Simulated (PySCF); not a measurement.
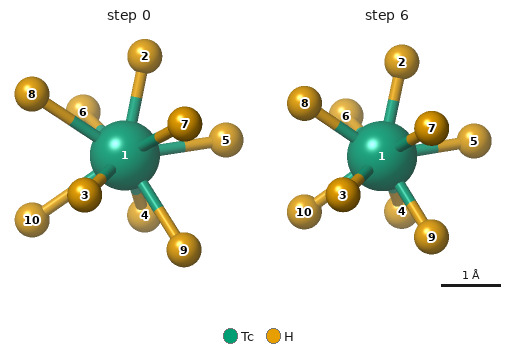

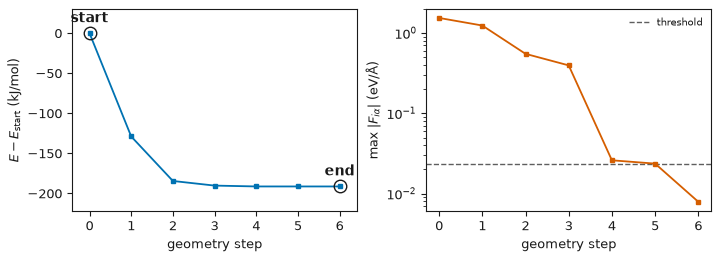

First and last geometry of a relaxation of TcH$_{9}$ (charge −2), with the history of the run. A ball-and-stick model, seen from a free direction.

The start comes from GFN2-xTB.

Method: PBE0-D3(BJ)/def2-SVP geometry optimisation, gas phase (PySCF). 

> Did the run converge, and what did it change?

It converged. The largest moves after the best rigid fit, 0.30 Å, are those of H7 and H8. Largest moves by element: H 0.30 Å, Tc 0.03 Å. Near-neighbour distances that change, for instance: Tc1–H7 1.999 → 1.691 Å, Tc1–H10 1.994 → 1.690 Å, Tc1–H5 1.840 → 1.689 Å, Tc1–H2 1.734 → 1.652 Å. Over 6 geometry steps the energy falls by 191.2 kJ/mol. The largest force component goes from 1.5 to 0.0079 eV/Å.

Limits of the set-up: the basis has no diffuse functions, which an anion needs.

The PBE0-D3(BJ)/def2-SVP geometry optimisation behind this (10 atoms in its input) took 8.9 s of wall time on one thread (processor not recorded).
